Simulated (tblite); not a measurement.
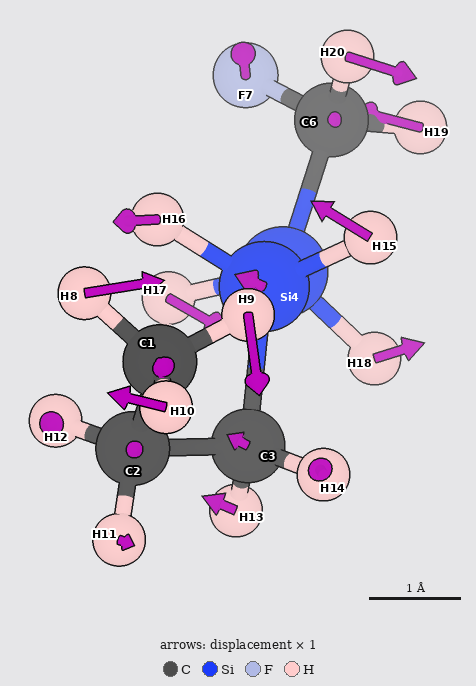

This is a relaxation of C4H13FSi2. The starting structure is drawn; purple arrows show the displacements, at their true length. The two geometries are superimposed by the best rigid fit.

The picture is a ball-and-stick view, seen from a free direction.

These are results of tblite, GFN2-xTB geometry optimisation, gas phase, not measurements. 

What happened in the run?

Answer. The energy falls by 20.7 kcal/mol in 153 geometry steps. The atom that moves furthest after the best rigid fit is an H atom (1.23 Å). By element the largest moves are H 1.23 Å, F 1.06 Å, Si 0.41 Å, C 0.36 Å. Near-neighbour distances that change, for instance: Si–Si 2.205 → 2.318 Å, C–Si 1.860 → 1.920 Å, C–H 1.132 → 1.087 Å, C–Si 1.869 → 1.910 Å. Bond angles that change, for instance: C–C–Si 105.7° → 114.6°, Si–Si–H 108.5° → 117.4°, C–C–C 104.0° → 112.6°. Among other motions, groups turn about C–Si by about 75°, C–C by about 60°, C–Si by about 30°. The run took 3.4 s on 1 thread of Intel(R) Xeon(R) Processor @ 2.70GHz (shared host).
